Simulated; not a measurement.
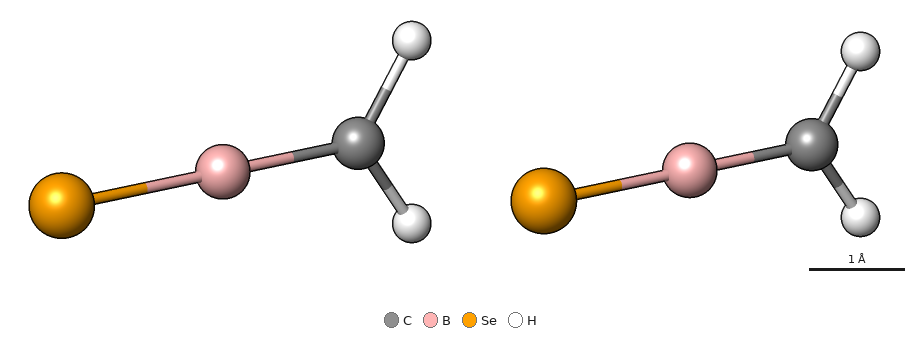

Two geometries of CH$_{2}$BSe (charge +1), drawn at one scale. One is the start of a relaxation, the other its converged end. The picture is a ball-and-stick view, seen at a tilt.

The calculation used RKS PBE-D4/def2-SVP. Settings: force threshold 0.03 eV/Å; at most 250 steps.

Which one is relaxed?

The right one is the relaxed one. The atom that moves furthest after the best rigid fit is the Se atom (0.27 Å). Largest moves by element: Se 0.27 Å, H 0.17 Å, B 0.08 Å, C 0.08 Å. Some distances before and after: B–Se 1.953 → 1.770 Å, B–C 1.643 → 1.479 Å, C–H 1.222 → 1.110 Å. The energy falls by 107.0 kJ/mol in 3 geometry steps. The largest force component goes from 3.1 to 0.014 eV/Å.

Time and hardware: the run behind this (5 atoms in its input) took 3.1 s on 2 threads of Intel Xeon Platinum 8488C. The host was shared, so the time is rough. The program was a development build.
